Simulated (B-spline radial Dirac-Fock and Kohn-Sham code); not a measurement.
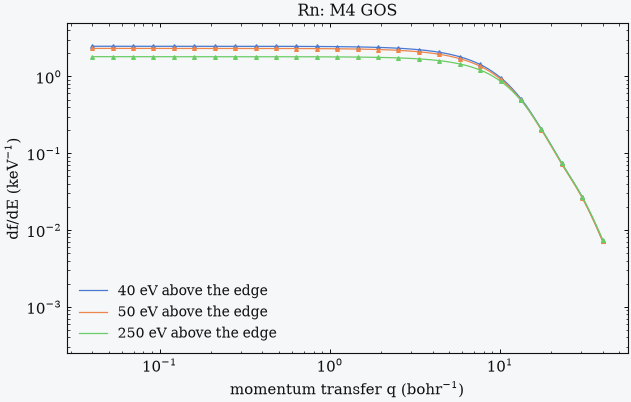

**Figure.** The generalised oscillator strength of one subshell against momentum transfer, at the energies in the key. The figure is for neutral radon, M4 (3d3/2) edge at 3022.0 eV. Method: first Born approximation, a Dirac–Hartree–Slater potential with a Latter tail, continuum alone (no white lines) (computed with a B-spline radial atomic code).

Summarise the result.

At 250 eV above the edge the optical limit (small q) is 1.81 keV⁻¹; the strength is flat at small q (the dipole region) and has dropped to half near q ≈ 9.7 bohr⁻¹. At 40 eV above the edge the optical limit is 2.48 keV⁻¹.
